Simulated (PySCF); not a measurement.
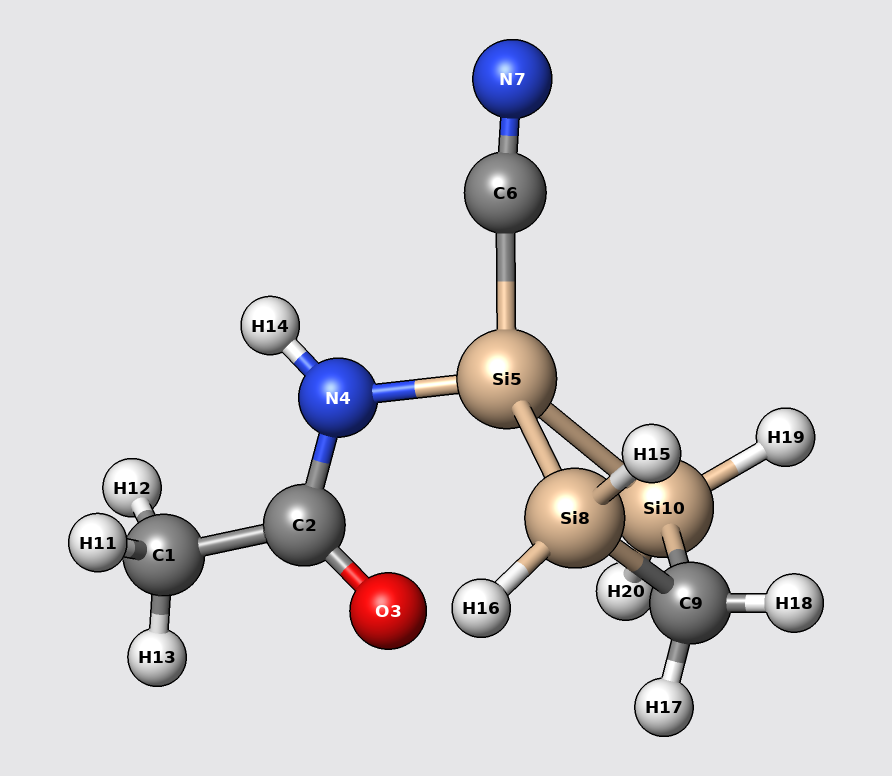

Every bond is drawn as one stick. The computed structure is the end point of a GFN2-xTB optimisation. No frequency run is at hand to confirm it as a minimum. Computed with PBE0/pcSseg-1 (PySCF 2.14.0).

**Which bond between heavy atoms has the highest Mayer bond order?**

C6–N7, 2.92, at a length of 1.148 Å.

List the Mayer bond orders of C1–C2, C2–O3, C2–N4, N4–Si5, Si5–C6, Si5–Si8, Si5–Si10, C6–N7, Si8–C9, C9–Si10 (bonds between heavy atoms, one of each equivalent set). Atoms whose distances differ by more than 0.02 Å in this geometry are listed apart.

```csv
bond,Mayer order,length (Å)
C1–C2,1.00,1.506
C2–O3,1.77,1.223
C2–N4,1.21,1.340
N4–Si5,0.79,1.782
Si5–C6,0.77,1.873
Si5–Si8,0.82,2.354
Si5–Si10,0.82,2.355
C6–N7,2.92,1.148
Si8–C9,0.89,1.931
C9–Si10,0.89,1.932
```

The geometry is semi-empirical. Around Si such bond lengths and angles can be off by a tenth of an ångström or more and by several degrees, and values that hang on the shape move with them.

Time and hardware: the PBE0/pcSseg-1 NMR shielding run behind this (20 atoms in its input) took 63 s on one thread of Arm Neoverse V2, with a peak memory of 1.1 GiB. The host was shared with other jobs, which can slow a run.
